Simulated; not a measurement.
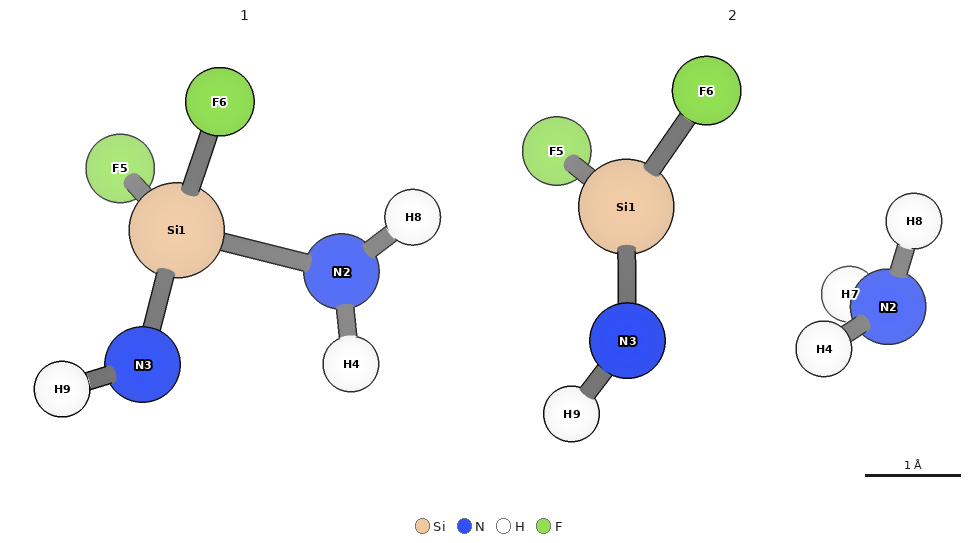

Two geometries of SiN2H4F2, drawn at one scale. One is the start of a relaxation, the other its converged end. Style: ball-and-stick. Shown at a tilt.

Method: RKS PBE0-D4/def2-SVP. (no spin polarisation; force threshold 0.03 eV/Å; at most 50 steps)

Which geometry has the lower energy?

Structure 1 is the relaxed one. The run was meant to prepare an end point of a later path (reaction) calculation, from a guessed geometry; whether the relaxed structure still is that end point isn't judged here. After 19 accepted moves (24 points after the start) the energy has fallen by 150.2 kJ/mol. Largest force component: 0.41 eV/Å at the start, 0.0058 eV/Å at the end. The line search rejected the trial steps at points 7, 9, 13, 19, 22 of the run, counted from 0. The atom that moves furthest after the best rigid fit is N2 (0.73 Å). By element the largest moves are N 0.73 Å, H 0.64 Å, F 0.62 Å, Si 0.50 Å. Near-neighbour distances that change, for instance: Si1–N2 3.107 → 1.920 Å, Si1–F5 1.601 → 1.630 Å, Si1–N3 1.580 → 1.590 Å, N3–H9 1.016 → 1.011 Å. New bonds form, among them: Si1–N2 (3.11 → 1.92 Å). Bond angles that change, for instance: N3–Si1–F5 134.3° → 127.5°, N3–Si1–F6 120.9° → 127.4°, Si1–N3–H9 122.7° → 127.6°. Among other motions, groups turn about Si1–N3 by about 85°. Cost: 46 s on 2 threads of Intel(R) Xeon(R) Platinum 8375C CPU @ 2.90GHz (Ice Lake) (shared host), peak memory 0.21 GiB.

Limits of the set-up: the start holds two separate molecules, 2.3 Å apart at their closest, whose relative position is a soft coordinate.
